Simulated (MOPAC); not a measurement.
# CH3NO (formaldoxime) at PM6-D3

Aim: the vertical ionisation energy of CH3NO (formaldoxime) at PM6-D3, from 2 runs. 

The results are computed with MOPAC 23.2.5.

3 further runs of the same task are left out: 3 set aside as unsound or not needed.

### 1 Starting point

CH3NO has 6 atoms, charge 0, and is taken as a singlet. As SMILES, `C=NO`. Geometry: optimised at PM6-D3. This is one conformer, not always the lowest.

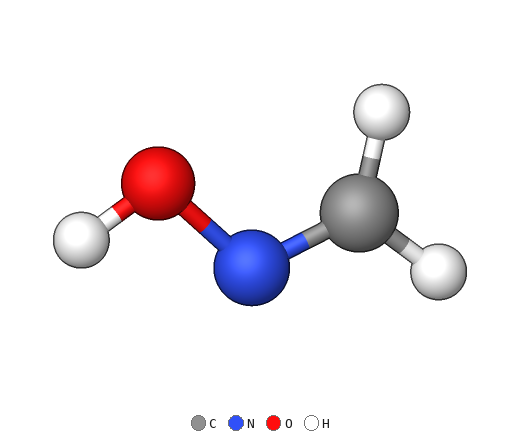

Viewed from a chosen angle; carbon grey, nitrogen blue, oxygen red, hydrogen white.

### 2 The harmonic vibrations at PM6-D3

calc.mop

```
singlet thermo(200,600,200) force pm6-d3 threads=1 aux(precision=6)
CH3NO frequencies

C -0.638863 1 0.291405 1 -0.541633 1
N -0.045821 1 -0.591690 1 0.190123 1
O 1.115183 1 -0.109352 1 0.784462 1
H -1.562080 1 0.001734 1 -1.049530 1
H -0.326256 1 1.320556 1 -0.722936 1
H 1.453496 1 -0.905727 1 1.312182 1
```

Command:

```sh
$ mopac calc.mop
```

calc.out:

```text
MOPAC v23.2.5
PM6-D3 CALCULATION RESULTS
[...]
           Empirical Formula: C H3 N O  =     6 atoms
      MOLECULAR POINT GROUP   :   Cs
[...]
 DIPOLE           X         Y         Z       TOTAL
 POINT-CHG.    -0.298    -0.822    -0.001     0.874
 HYBRID        -0.242     0.783    -0.000     0.819
 SUM           -0.540    -0.039    -0.001     0.542
          GRADIENT NORM =   0.11809
[...]
          ZERO POINT ENERGY      24.703 KCAL/MOL
[...]
 FREQUENCY           387.75         O 3 -- H 6         +75.4% ( 92.7%)      0.0%
[...]
 FREQUENCY           465.47         C 1 -- O 3         +23.3% (135.0%)     96.5%
[...]
 FREQUENCY          1745.47         C 1 -- N 2         +46.2% ( 97.2%)    100.0%
[...]
 FREQUENCY          2616.12         O 3 -- H 6         +98.8% ( 99.5%)     99.3%
[...]
 FREQUENCY          2689.25         C 1 -- H 5         +59.6% ( 79.8%)     99.3%
[...]
 FREQUENCY          2747.01         C 1 -- H 4         +60.5% ( 77.3%)     96.5%
[...]
   TEMP. (K)   PARTITION FUNCTION   H.O.F.    ENTHALPY  HEAT CAPACITY ENTROPY
                                   KCAL/MOL   CAL/MOLE    CAL/K/MOL  CAL/K/MOL
 298.00  VIB.     0.1398D+01                   496.6557     4.8624     2.3327
         ROT.     0.9732D+04                   888.2803     2.9808    21.2297
         INT.     0.1361D+05                  1384.9360     7.8432    23.5625
         TRA.     0.2922D+27                  1480.4672     4.9680    37.3383
         TOT.                        1.752    2865.4032    12.8112    60.9007
 200.00  VIB.     0.1114D+01                   139.5019     2.4502     0.9113
         ROT.     0.5351D+04                   596.1613     2.9808    20.0411
[...]
           FORCE CONSTANT IN CARTESIAN COORDINATES (Millidynes/A)
    ATOM   CHEMICAL       X               Y               Z
   NUMBER   SYMBOL  FORCE CONSTANT  FORCE CONSTANT  FORCE CONSTANT
      1       C       13.533378        6.756979        2.121761
      2       N       13.337257        6.606592        0.810710
      3       O        5.503216        6.148562        0.267349
      4       H        1.615841        3.211460        0.352514
      5       H        2.104483        2.685096        0.373332
      6       H        3.863223        0.990388        0.081112
[...]
 * JOB ENDED NORMALLY *
[...]
```

It took 0.1 s on 1 thread of Arm Neoverse N1, shared host.

### 3 The doublet cation: a single-point energy at PM6-D3

ch3no.mop

```
PM6-D3 CHARGE=1 1SCF UHF DISP THREADS=1 AUX(PRECISION=6)
job CH3NO

C -0.638863 1 0.291405 1 -0.541633 1
N -0.045821 1 -0.591690 1 0.190123 1
O 1.115183 1 -0.109352 1 0.784462 1
H -1.562080 1 0.001734 1 -1.049530 1
H -0.326256 1 1.320556 1 -0.722936 1
H 1.453496 1 -0.905727 1 1.312182 1
```

Command:

```sh
$ mopac ch3no.mop
```

ch3no.out:

```text
MOPAC v23.2.5
PM6-D3 CALCULATION RESULTS
[...]
           Empirical Formula: C H3 N O  =     6 atoms
      MOLECULAR POINT GROUP   :   Cs
[...]
     SCF FIELD WAS ACHIEVED
[...]
                              SUM =        235.96378 KCAL/MOL = FINAL HEAT OF FORMATION
          TOTAL ENERGY            =       -622.44339 EV
          ELECTRONIC ENERGY       =      -1511.25318 EV
          CORE-CORE REPULSION     =        888.80978 EV
          COSMO AREA              =         78.48 SQUARE ANGSTROMS
          COSMO VOLUME            =         59.32 CUBIC ANGSTROMS
          IONIZATION POTENTIAL    =         17.817085 EV
          ALPHA SOMO LUMO (EV)    =        -17.935 -6.821
          BETA  SOMO LUMO (EV)    =        -17.817 -9.804
          NO. OF ALPHA ELECTRONS  =          9
          NO. OF BETA  ELECTRONS  =          8
          MOLECULAR WEIGHT        =         45.0408         POINT GROUP:  Cs
[...]
                             CARTESIAN COORDINATES
   1    C       -0.638863000     0.291405000    -0.541633000
   2    N       -0.045821000    -0.591690000     0.190123000
   3    O        1.115183000    -0.109352000     0.784462000
   4    H       -1.562080000     0.001734000    -1.049530000
   5    H       -0.326256000     1.320556000    -0.722936000
   6    H        1.453496000    -0.905727000     1.312182000
           Empirical Formula: C H3 N O  =     6 atoms
      MOLECULAR POINT GROUP   :   Cs
[...]
              NET ATOMIC CHARGES AND DIPOLE CONTRIBUTIONS
  ATOM NO.   TYPE          CHARGE      No. of ELECS.   s-Pop       p-Pop
    1          C           0.053000        3.9470     1.17598     2.77102
    2          N          -0.067629        5.0676     1.77648     3.29115
    3          O           0.191713        5.8083     1.89813     3.91015
    4          H           0.254113        0.7459     0.74589
    5          H           0.214949        0.7851     0.78505
    6          H           0.353854        0.6461     0.64615
 DIPOLE           X         Y         Z       TOTAL
 POINT-CHG.     0.137     0.644    -0.154     0.676
 HYBRID         0.421     0.600     0.054     0.736
 SUM            0.558     1.245    -0.100     1.368
[...]
                    (S**2)  =    0.814607
[...]
 * JOB ENDED NORMALLY *
[...]
```

It took 0.04 s on 1 thread of Arm Neoverse N1, shared host.

### 4 Results

At PM6-D3:

| quantity | value |
| --- | --- |
| run 2, PM6-D3: heat of formation | 1.8 kcal/mol |
| run 2, PM6-D3: lowest harmonic wavenumber | 388 cm⁻¹ |
| run 2, PM6-D3: highest harmonic wavenumber | 2747 cm⁻¹ |
| run 2, PM6-D3: zero-point energy | 103.4 kJ/mol |
| doublet cation: total energy | -22.87437 Eh |
| doublet cation: HOMO energy (over α and β) | -17.82 eV |
| doublet cation: LUMO energy (over α and β) | -9.80 eV |
| doublet cation: dispersion energy | -1.62 kJ/mol |
| doublet cation: heat of formation | 236.0 kcal/mol |
| doublet cation: ⟨S²⟩ | 0.815 |
| vertical ionisation energy (to the doublet cation) | 10.156 eV |

In words: The vertical ionisation energy comes to 10.16 eV (980 kJ/mol). All 12 modes (run 2, PM6-D3) are real, so the shape is a minimum at this level.
